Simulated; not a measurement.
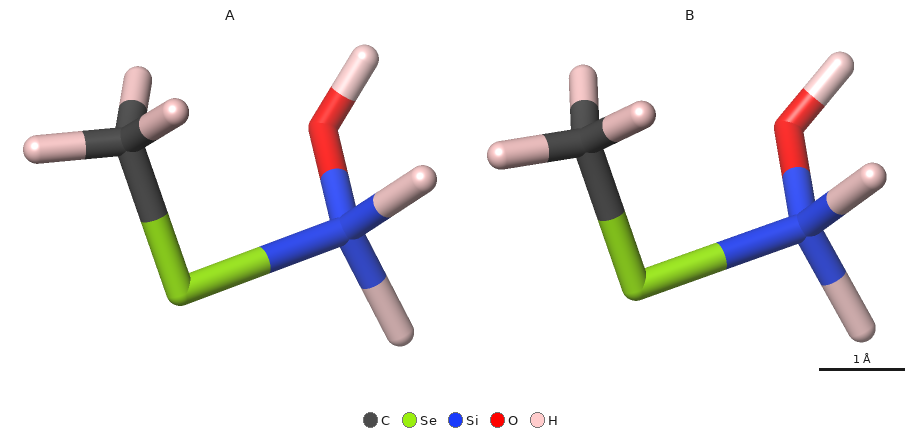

Two geometries of CH$_{6}$OSeSi, drawn at one scale. One is the start of a relaxation, the other its converged end. A stick model, seen at a tilt.

Level of theory: RKS PBE0-D4/def2-TZVP. Settings: force threshold 0.005 eV/Å; at most 150 steps.

> Which geometry has the lower energy?

Structure B is the relaxed one. The start comes from PBE-D4/def2-SVP. After 17 accepted moves (20 points after the start) the energy has fallen by 6.23 kJ/mol. The largest force component goes from 0.95 to 0.004 eV/Å. The line search rejected the trial steps at points 11, 13, 15 of the run, counted from 0. The forces were under the threshold at step 14 (counted from 0), but the run went on from there. An H atom moves most after the best rigid fit: 0.24 Å. Largest moves by element: H 0.24 Å, Se 0.15 Å, O 0.07 Å, Si 0.04 Å, C 0.03 Å. Among the contacts that change: O–Si 1.688 → 1.649 Å, Se–Si 2.279 → 2.251 Å, C–Se 1.980 → 1.959 Å, H–Si 1.511 → 1.490 Å. Among the angles between lasting bonds that change: Si–O–H 113.7° → 116.6°. The run took 55 s on 4 threads of Arm Neoverse V2 (shared host).
